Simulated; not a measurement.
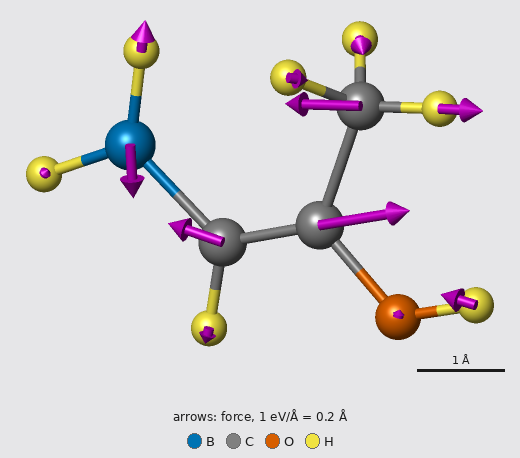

Starting geometry of C₃H₇BO (coarse preliminary run) with the computed forces as purple arrows. The picture is a ball-and-stick view, seen at a tilt.

The start comes from a force field.

The calculation used an electronic-structure code, RKS PBE-D4/def2-SVP. (force threshold 0.03 eV/Å; at most 200 steps)

Q: Is this structure relaxed? If not, where do the atoms go?

A: It isn't relaxed: the largest force vector, on a C atom, is 5.91 eV/Å. The final displacements have little in common with the starting forces (cosine between the two patterns 0.09). After 12 accepted moves (16 points after the start) the energy has fallen by 18.5 kcal/mol. Largest force component: 5.9 eV/Å at the start, 0.011 eV/Å at the end. The line search rejected the trial steps at points 3, 9, 12, 15 of the run, counted from 0. The forces were under the threshold at step 13 (counted from 0), but the run went on from there. The atom that moves furthest after the best rigid fit is an H atom (1.07 Å). By element the largest moves are H 1.07 Å, O 0.23 Å, B 0.17 Å, C 0.09 Å. Near-neighbour distances that change, for instance: C–H 1.033 → 1.112 Å, B–H 1.143 → 1.222 Å, C–C 1.572 → 1.500 Å, C–C 1.313 → 1.377 Å. Among the angles between lasting bonds that change: C–O–H 121.6° → 109.4°, C–C–H 105.3° → 111.2°, C–B–H 115.4° → 120.5°. Among other motions, groups turn about C–C by about 60°. Cost: 7 s on 4 threads of AMD EPYC 9R45 (shared host).
